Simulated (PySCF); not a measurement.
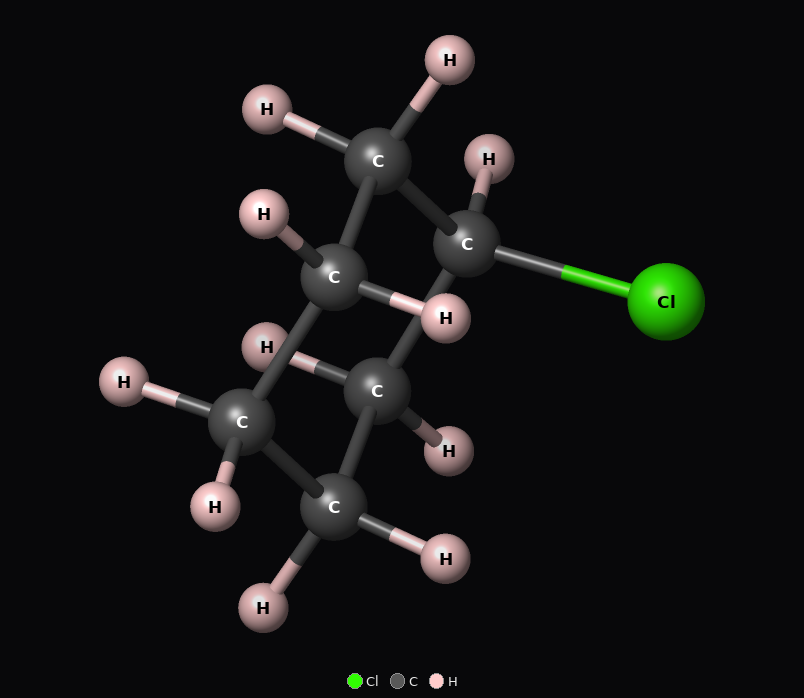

The picture comes from a calculation with PySCF.

Ball-and-stick drawing of a structure.

What does the picture show?

Formula C6H11Cl. As SMILES it reads `ClC1CCCCC1`. Independent rings (smallest set): 1 of 6 members. Among its groups: C–Cl bond. This geometry has Cs symmetry. Coordination: 6 C tetrahedral.

Cost: the PBE0-D3(BJ)/def2-SVP geometry optimisation behind this (18 atoms in its input) took 46 s of wall time on one thread (processor not recorded).
